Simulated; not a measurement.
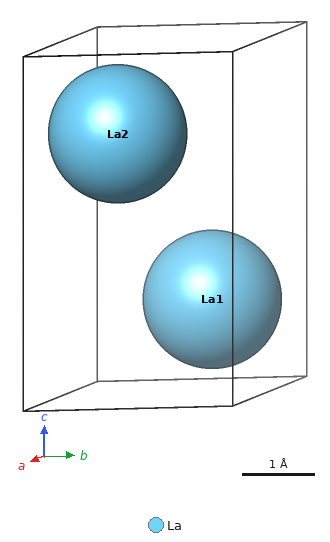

**Figure 1.** The input geometry (spheres-only view of the cell of the calculation, seen slightly off an axis; atoms are numbered from 1 in the order of the input).

**Single-point calculation of La**

- system: La (P6₃/mmc, 2 atoms in the cell)
- method: DFT, PBE, plane waves, PAW, no spin polarisation

Figures and captions count atoms from 1; the log counts them from 0 in places.

Input
```yaml
crystal:
  lattice:
    - [2.9544917316, 0.0, 0.0]
    - [-1.4772458658, 2.5586648949, 0.0]
    - [0.0, 0.0, 4.9847571243]
  atoms:
    - { symbol: La, position: [0.3333333333, 0.6666666667, 0.25] }
    - { symbol: La, position: [0.6666666667, 0.3333333333, 0.75] }
kpoints:
  mp_grid: { grid: [13, 13, 7], shift: [0.5, 0.5, 0.5] }
scf:
  occupations: { method: cold, width: 0.2 }
  mixing: { preconditioner: kerker }
hamiltonian:
  xc: pbe
  pseudopotentials: { kind: paw }
output:
  forces: true
  stress: true
  eigenvalues: true
  populations: true
  write_density: true
  write_potential: true
  elf: true
  volumetric_format: npy
```

Hardware: 1 thread of Arm Neoverse V1, 24 GiB of memory available, shared host.

Command:
```bash
dft run input.yaml --threads 1 --pin off --max-ram 2048MiB --backend cpu --events-out ev --progress --plain --runs-dir out
```

Log
```
Warning: crystal.symmetry: narrowed to the stabiliser of the k-point mesh — unitary ops 24 → 8; excluded 16 operations that carry a point of the 13×13×7 mesh (shift [0.5, 0.5, 0.5]) off the mesh (the run samples exactly the mesh kpoints.mp_grid names, as under crystal.symmetry.detect: false, and its converged state has the mesh's symmetry, not the crystal's; ε∞, the Born charges and the force constants of a linear response (`dielectric:` by the response, `phonons.method: dfpt`) are averaged over those of the crystal's operations that the state keeps within a tolerance, where `mesh_tensors`, `unaveraged_element` or `gamma_mean_max_change_ev_ang2` stands beside them; a row that `dielectric.field_direction` solves alone is averaged likewise, with nothing beside; a Γ-centred mesh of equal divisions is mapped onto itself by every operation and keeps the whole group, as does a half-shifted one under kpoints.further_shifts: images)
La: projections on atomic orbitals take those of the free atom [Kr 4d10] 4f0 5s2 5p6 5d1 6s2, of charge +0.00 (hamiltonian.pseudopotentials.projection_atoms); the dataset's partial waves leave at most 1.9e-5 of an orbital's norm unspanned inside its sphere
Engine: dft, aarch64-unknown-linux-gnu
Pseudopotentials: kind: paw
Pseudopotential: La, paw, valence charge 11, recommended cutoff 420 eV (normal), La.paw
Functional definition: PBE
  parameter kappa = 0.804
  parameter beta = 0.06672455060314922
  exchange = pbe_x(kappa = kappa, mu = beta*pi^2/3)
  correlation = pbe_c(beta = beta)
Crystal: 2 atoms, lattice volume = 37.683 Å³
Basis set: ecut = 420 eV, 713 PW (Γ), exchange–correlation on 40×40×72 points (8 copies of the dense FFT grid, shifted against one another)
Bands: 15, of which v1, the nominal top of the filled ones, is band 11 counted from 1 (10 counted from 0)
Symmetry: 8 space group operations
k-points: 196 of 1183
Non-local potential: La, projectors of the file, l = 0: 3, l = 1: 2, l = 2: 2, l = 3: 3
PAW form: soft (Blöchl's): semilocal exchange-correlation on the pseudo side does not see the compensation charge
PAW one-centre angular grid: La, 590 points (default); XC on 64 Gauss nodes
Initial density: superposition of atomic densities (neutral atoms: chi_scale 0, normalization atom), corrected by the library's trained network
Initial wavefunctions: pseudopotential atomic-orbital guess
Functional: x = pbe(κ = 0.804, μ = 0.2195149727645171), c = pbe(β = 0.06672455060314922)
SCF iter   1: F=—  HF=-12496.843971 eV  |F-HF|=—  |Δ(HF+E_count)|=         —  Δρ=2.17e-2  dr2=1.70e-1  ethr=1.77e-3  ⟨swp⟩=4.0  Hψ=15130  notcnv=0
SCF iter   2: F=—  HF=-12496.790342 eV  |F-HF|=—  |Δ(HF+E_count)|=   5.36e-2  S|Δr|=    0.00e0  Δρ=1.06e-2  dr2=4.04e-2  ethr=7.73e-4  ⟨swp⟩=2.9  Hψ=6876  notcnv=0  defer=1
SCF iter   3: F=—  HF=-12496.776423 eV  |F-HF|=—  |Δ(HF+E_count)|=   1.39e-2  S|Δr|=    0.00e0  Δρ=1.90e-3  dr2=9.67e-4  ethr=1.84e-4  ⟨swp⟩=2.8  Hψ=5844  notcnv=0  defer=1
SCF iter   4: F=—  HF=-12496.776781 eV  |F-HF|=—  |Δ(HF+E_count)|=   3.58e-4  S|Δr|=    0.00e0  Δρ=3.78e-4  dr2=4.91e-5  ethr=4.40e-6  ⟨swp⟩=2.2  Hψ=5077  notcnv=0  defer=1
SCF iter   5: F=—  HF=-12496.776793 eV  |F-HF|=—  |Δ(HF+E_count)|=   1.23e-5  S|Δr|=    0.00e0  Δρ=6.54e-5  dr2=1.34e-6  ethr=2.23e-7  ⟨swp⟩=2.4  Hψ=5083  notcnv=0  defer=1
SCF iter   6: F=-12496.776793 eV  HF=-12496.776793 eV  |F-HF|=2.79e-9  |Δ(HF+E_count)|=   3.41e-7  S|Δr|=    0.00e0  Δρ=7.76e-6  dr2=1.79e-8  ethr=4.55e-10  ⟨swp⟩=11.7  Hψ=28321  notcnv=0
SCF 1 converged in 6 iterations: F = -12496.776793 eV  dr2 = 1.79e-8
  Residual-converged pass: ⟨swp⟩=1.0  Hψ=3727  notcnv=0  max |occ|·‖R‖ = 7.1e-9 eV (tolerance 1.0e-8 eV)  dr2=1.79e-8  dr2_onsite=1.96e-10  max |Δocc| = 5.9e-10
  greatest PAW one-centre occupation: 0.964 electrons in one spin orbital (limit 2), on the La atom at site 1 (counted from 0), in its partial waves of l = 0
```

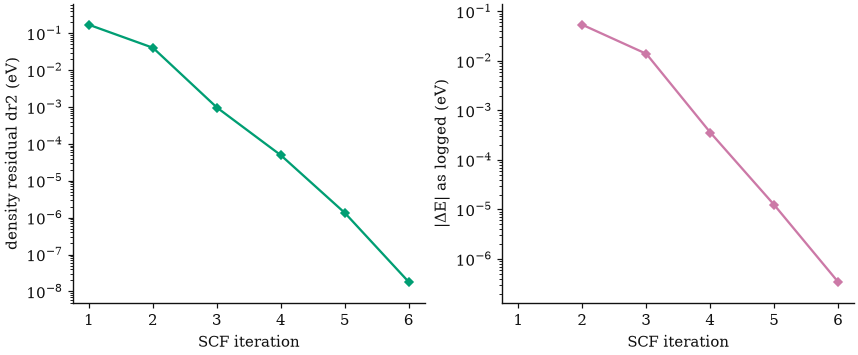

**Figure 2.** Convergence of the self-consistent field: density residual dr2 and size of the energy change against the SCF iteration. The residual falls at every step.

```
SCF converged after 6 iterations
Stability not checked: this state was not tested for a lower state beside it, because cold or Methfessel-Paxton smearing, or corrected tetrahedra, fill the levels in a way that the test cannot read (fill_not_monotonic; see scf.lower_state_search)
Free energy (F): -12496.776793 eV
Harris-Foulkes:  -12496.776793 eV  (|F-HF|=2.79e-9)
Internal energy: -12496.778841 eV  (E = F + TS)
E sigma→0 (E₀):  -12496.777476 eV
Entropy (-TS):   0.002048 eV (1.024 meV/atom)
Fermi energy:    23.013768 eV
--- Per-component energies (eV) ---
  E_band       = 174.790616
  E_kinetic    = 424.399610
  E_local      = -191.438755  (includes V_loc(G=0)·N_el)
  E_nonlocal   = 195.797655
  E_hartree    = 94.586869
  E_xc         = -292.268926
  E_vxc        = -314.113103  (∫ρ·V_xc dr)
  E_paw        = -10836.984594  (= ΣΔE_a)
  E_vpaw       = -129.028240  (= ΣTr[D̂ρ^β])
  E_aug_tail   = -0.000000  (compensation charges beyond the density's cutoff)
  E_ewald      = -1890.870700
  E_smearing   = 0.002048  (= −TS)
  E_closure    = -0.000000  (closes the sum)
  Σ components = -12496.776793   (vs F -12496.776793, Δ=0.00e0)
--- Forces (eV/Å), atoms counted from 1 ---
  atom   1  La     0.00715587    -0.00413144     0.00000000
  atom   2  La    -0.00715587     0.00413144     0.00000000
  max |Σ_I F_I| component: 3.47e-18 eV/Å
--- Stress (GPa, compression-positive) ---
       53.147454      -0.445046       0.000000
       -0.445046      52.633559       0.000000
        0.000000       0.000000      51.286026
  P = ⅓ Tr σ = 52.3557 GPa (523.557 kbar)
--- Band table (eV; the first three rows and the last of 196) ---
  k-point 0: bands = ["-10.7732", "-9.0805", "3.1753", "9.0899", "9.3236", "9.7213", "10.0157", "10.2277", "21.2148", "22.9130", "23.1922", "24.0977", "24.3924", "24.6887", "24.7774"]
  k-point 1: bands = ["-10.6357", "-9.2889", "3.7285", "8.8402", "9.1791", "9.4117", "9.9552", "10.1329", "21.3811", "22.9856", "23.3515", "24.1023", "24.1813", "24.6612", "25.0377"]
  k-point 2: bands = ["-10.3752", "-9.6348", "4.7413", "7.5145", "9.3427", "9.5562", "9.7863", "9.9665", "21.7061", "22.7455", "23.1381", "23.7303", "24.6915", "24.9538", "25.1545"]
  k-point 195: bands = ["-8.5293", "-8.5293", "3.2584", "3.2584", "7.9917", "7.9917", "8.3034", "8.3034", "19.7525", "19.7525", "20.7137", "20.7137", "25.4292", "25.4292", "25.6867"]
--- Löwdin populations: 2 sites ---
  site symbol       q [e]
     0     La     10.9748
     1     La     10.9748
  spilling = 0.002289 (of n_electrons = 22.000000)
```

File populations.tsv
```
# site	symbol	l	j	q
# orbitals = lowdin
# n_electrons = 22.000000
# spilling = 0.002289
# projection_atom_La: [Kr 4d10] 4f0 5s2 5p6 5d1 6s2
0	La	0_5S	-	1.651401
0	La	0_6S	-	0.378291
0	La	1_5P	-	5.419215
0	La	2_5D	-	2.980212
0	La	3_4F	-	0.545697
1	La	0_5S	-	1.651401
1	La	0_6S	-	0.378291
1	La	1_5P	-	5.419215
1	La	2_5D	-	2.980212
1	La	3_4F	-	0.545697
```

File rho_z.tsv
```
# z_ang	rho[e/angstrom^3]
# format = dft-planar-average/11
# lattice	2.954491732	0.000000000	0.000000000
# lattice	-1.477245866	2.558664895	0.000000000
# lattice	0.000000000	0.000000000	4.984757124
# sites	2
# site	57	0.000000000	1.705776597	1.246189281
# site	57	1.477245866	0.852888298	3.738567843
0.000000	2.741574e-1
0.138465	2.940126e-1
0.276931	3.531498e-1
0.415396	4.462328e-1
0.553862	5.572856e-1
0.692327	6.633482e-1
0.830793	7.467372e-1
0.969258	8.022585e-1
1.107724	8.329600e-1
1.246189	8.427182e-1
1.384655	8.329600e-1
1.523120	8.022585e-1
1.661586	7.467372e-1
1.800051	6.633482e-1
1.938517	5.572856e-1
2.076982	4.462328e-1
2.215448	3.531498e-1
2.353913	2.940126e-1
2.492379	2.741574e-1
2.630844	2.940126e-1
2.769310	3.531498e-1
2.907775	4.462328e-1
3.046240	5.572856e-1
3.184706	6.633482e-1
3.323171	7.467372e-1
3.461637	8.022585e-1
3.600102	8.329600e-1
3.738568	8.427182e-1
3.877033	8.329600e-1
4.015499	8.022585e-1
4.153964	7.467372e-1
4.292430	6.633482e-1
4.430895	5.572856e-1
4.569361	4.462328e-1
4.707826	3.531498e-1
4.846292	2.940126e-1
```

File v_z.tsv
```
# z_ang	v_es[eV]	v_tot[eV]
# format = dft-planar-average/11
# xc	pbe
# density_cutoff_ev	1680
# datasets	La=:simpson_from_first_knot:soft
# lattice	2.954491732	0.000000000	0.000000000
# lattice	-1.477245866	2.558664895	0.000000000
# lattice	0.000000000	0.000000000	4.984757124
# sites	2
# site	57	0.000000000	1.705776597	1.246189281
# site	57	1.477245866	0.852888298	3.738567843
0.000000	1.892464e1	8.628701e0
0.138465	1.844296e1	7.928736e0
0.276931	1.692384e1	5.854816e0
0.415396	1.425517e1	2.430232e0
0.553862	1.085325e1	-1.835489e0
0.692327	7.549334e0	-5.943283e0
0.830793	5.081945e0	-9.021806e0
0.969258	3.737714e0	-1.075628e1
1.107724	3.297336e0	-1.140792e1
1.246189	3.250479e0	-1.152747e1
1.384655	3.297336e0	-1.140792e1
1.523120	3.737714e0	-1.075628e1
1.661586	5.081945e0	-9.021806e0
1.800051	7.549334e0	-5.943283e0
1.938517	1.085325e1	-1.835489e0
2.076982	1.425517e1	2.430232e0
2.215448	1.692384e1	5.854816e0
2.353913	1.844296e1	7.928736e0
2.492379	1.892464e1	8.628701e0
2.630844	1.844296e1	7.928736e0
2.769310	1.692384e1	5.854816e0
2.907775	1.425517e1	2.430232e0
3.046240	1.085325e1	-1.835489e0
3.184706	7.549334e0	-5.943283e0
3.323171	5.081945e0	-9.021806e0
3.461637	3.737714e0	-1.075628e1
3.600102	3.297336e0	-1.140792e1
3.738568	3.250479e0	-1.152747e1
3.877033	3.297336e0	-1.140792e1
4.015499	3.737714e0	-1.075628e1
4.153964	5.081945e0	-9.021806e0
4.292430	7.549334e0	-5.943283e0
4.430895	1.085325e1	-1.835489e0
4.569361	1.425517e1	2.430232e0
4.707826	1.692384e1	5.854816e0
4.846292	1.844296e1	7.928736e0
```

Results in brief

```csv
quantity,value
outcome,converged
space group (tolerance 0.01 Å),P6₃/mmc (194)
electrons treated,22
free energy,−12496.7768 eV
Fermi energy,23.014 eV
pressure,52.36 GPa
largest force (length of the vector),0.008 eV/Å
wall time,11 s
peak memory,0.38 GiB
```

Remarks

Settings chosen away from the usual ones: scf.mixing.preconditioner = "kerker", kpoints.mp_grid.shift = [0.5, 0.5, 0.5], scf.occupations.method = "cold", scf.occupations.width = 0.2. These settings are looser than, or depart from, a standard set-up, so the numbers are not reference values for this system. Warnings of the run: the k-point mesh lowers the symmetry that the run can use.
